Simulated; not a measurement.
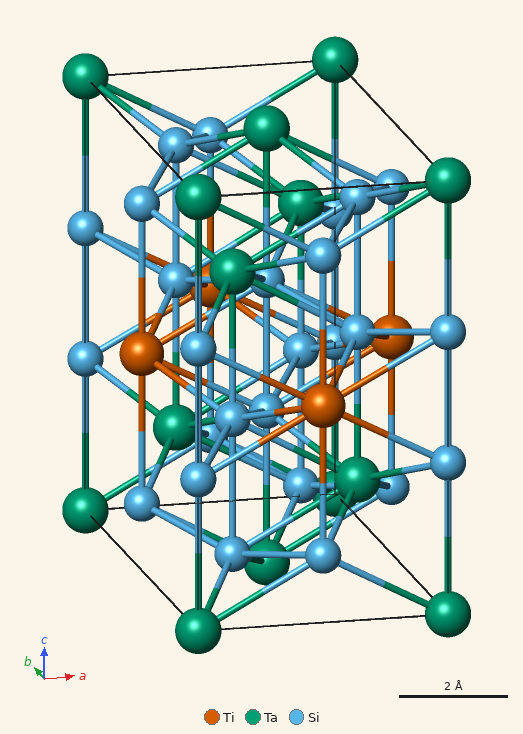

Ball-and-stick drawing of the structure, looking slightly off an axis. The parallelepiped is the conventional unit cell.

Ta3TiSi8, space group C222 (No. 21), a = 4.800 Å, b = 8.682 Å, c = 8.392 Å, α = 90.00°, β = 90.00°, γ = 90.00°. The initial geometry was a structure type filled with these elements by a generator (whether the compound takes this form wasn't checked). Earlier steps of the study, as a rule a relaxation of our own, may have changed the cell and positions, so they can lie some per cent off the listed ones. It was run through an electronic-structure code as a DFT input.

This one geometry was computed with an electronic-structure code (DFT, plane waves, PAW) at three levels of theory: PBE, LDA and r2SCAN.

**Which level gives the highest pressure at this volume, and what does that say about its equilibrium volume?**

Highest: PBE (0.0 GPa), which points to the largest equilibrium volume. Lowest, with the smallest volume: LDA (-7.7 GPa). Levels within 0.5 GPa of each other can't be told apart.

**How does the band gap change with the level of theory?**

All levels give a metal.

**Collect the results in a table.**

| level | cutoff (eV) | k-mesh of the run's cell | gap (eV) | pressure (GPa) |
| --- | --- | --- | --- | --- |
| PBE | 420 | 10×10×6 | metal | 0.0 |
| LDA | 420 | 10×10×6 | metal | -7.7 |
| r2SCAN | 500 | 10×10×6 | metal | -3.0 |

Gaps are taken on the k-mesh, the band path or extra points of each run.

Wall time of the runs with 12 atoms in the input: LDA single point, 3.1 min; PBE single point, 3.4 min; r2SCAN single point, 5.6 min. They ran on 4 threads of Intel Xeon at 2.5 GHz (Skylake/Cascade Lake). Launch command: `dft run input.yaml --threads 4 --pin off --max-ram 8192MiB --backend cpu --events-out ev --progress --plain --runs-dir out`. Each time covers all that its run computed. The hosts were shared, so the times are rough. The program was a development build.
